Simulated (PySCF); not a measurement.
# C4H6BCl2Ga (SMILES C#C/C=[CH]/[GaH-]1[Cl+][BH2-][Cl+]1): what the fields show

```json
{"atom": "C", "x (Å)": "4.0321", "y (Å)": "0.7167", "z (Å)": "0.0300"}
{"atom": "C", "x (Å)": "2.8404", "y (Å)": "0.5666", "z (Å)": "-0.0083"}
{"atom": "C", "x (Å)": "1.4442", "y (Å)": "0.3838", "z (Å)": "-0.0628"}
{"atom": "C", "x (Å)": "0.8323", "y (Å)": "-0.4767", "z (Å)": "-0.8917"}
{"atom": "Ga", "x (Å)": "-1.1687", "y (Å)": "-0.6249", "z (Å)": "-0.8507"}
{"atom": "Cl", "x (Å)": "-2.0296", "y (Å)": "-0.6734", "z (Å)": "1.2823"}
{"atom": "B", "x (Å)": "-2.7993", "y (Å)": "1.0274", "z (Å)": "1.0190"}
{"atom": "Cl", "x (Å)": "-2.2228", "y (Å)": "1.4170", "z (Å)": "-0.7332"}
{"atom": "H", "x (Å)": "5.0720", "y (Å)": "0.8513", "z (Å)": "0.0690"}
{"atom": "H", "x (Å)": "0.8703", "y (Å)": "1.0008", "z (Å)": "0.6293"}
{"atom": "H", "x (Å)": "1.4519", "y (Å)": "-1.0683", "z (Å)": "-1.5617"}
{"atom": "H", "x (Å)": "-2.0314", "y (Å)": "-1.5731", "z (Å)": "-1.7498"}
{"atom": "H", "x (Å)": "-3.9729", "y (Å)": "0.9363", "z (Å)": "1.0359"}
{"atom": "H", "x (Å)": "-2.3192", "y (Å)": "1.7961", "z (Å)": "1.7704"}
```

Geometry: GFN2-xTB.

These are results of PySCF, wB97X-D/def2-SVPD, SCF density, gas phase, not measurements.

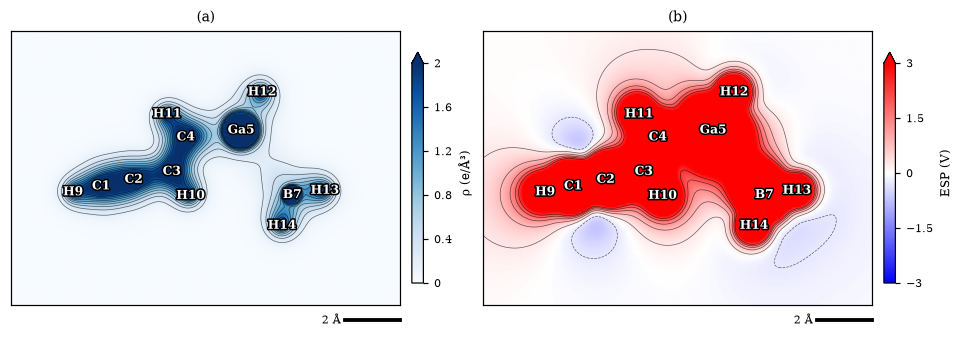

Figure 1. (a) electron density; (b) electrostatic potential on the plane of atoms C3, C4 and Ga5.

> Interpret the plot.

- The section cuts through C, Ga, B and H sites.
- C–C (1.20 Å): ρ is about 2.7 e/Å³ halfway.
- C–Ga (2.01 Å): the density is about 0.76 e/Å³ at the midpoint.
- C–H (1.05 Å): ρ at the midpoint is about 2.1 e/Å³.
- C–C (1.34 Å): the density is about 2.2 e/Å³ at the midpoint.
- B–H (1.18 Å): the density is about 1.3 e/Å³ at the midpoint.
- In this plane, outside the dense part of the molecule, the potential is most negative (−0.7 V) near C1.

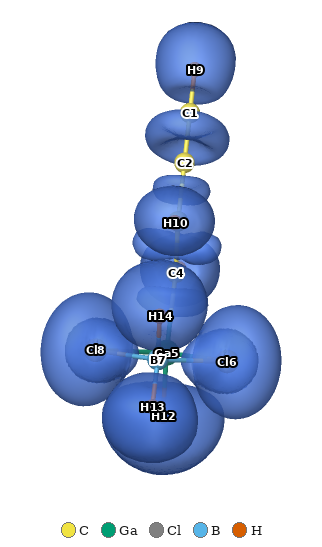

Figure 2. Isosurface of the electron localisation function at 0.8 (blue), seen at an oblique angle. Only the valence region is drawn (cores and ρ < 0.01 e/Å³ removed).

> Identify the bonds, lone pairs and shells in this picture.

The surface consists of three regions between bonded C–C atoms (shared pairs), six regions around hydrogen nuclei, one lobe of the valence shell of C pointing towards Ga (polar bonds) and two regions on Cl in which the atom's valence shell and bonds are merged.


C–C (1.20 Å): the ELF peaks at about 0.85 between the atoms; a short, multiple covalent bond. B–Cl (1.89 Å): the ELF peaks at about 0.90 between the atoms (a polar covalent bond).

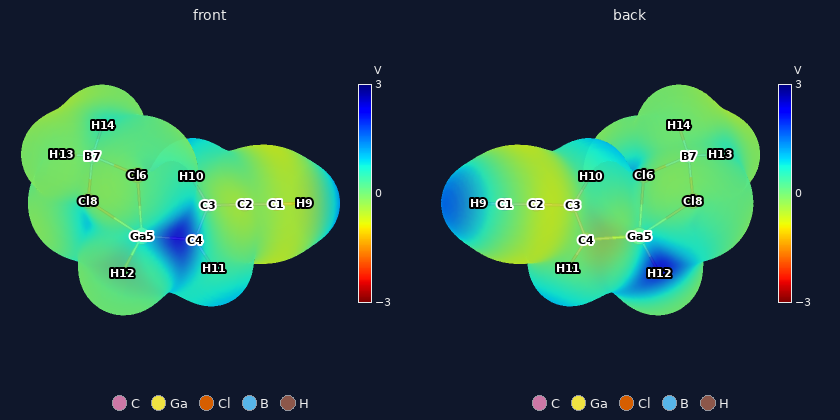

Figure 3. The molecular electrostatic potential painted on the density surface at 0.002 e/bohr³, seen from the front and from behind; red is negative and blue positive.

> Which sites attract a positive test charge, and which a negative one?

A positive charge is drawn to the negative regions and a negative charge to the positive ones. The most negative region (about −0.7 V) lies over C1 and C2, the most positive (about +2.1 V) over Ga5.

Run time: the TDDFT wB97X-D/def2-SVPD run behind this (14 atoms in its input) took 2.2 min of wall time on one thread of Arm Neoverse N1, with a peak memory of 1 GiB. The host was shared with other jobs.
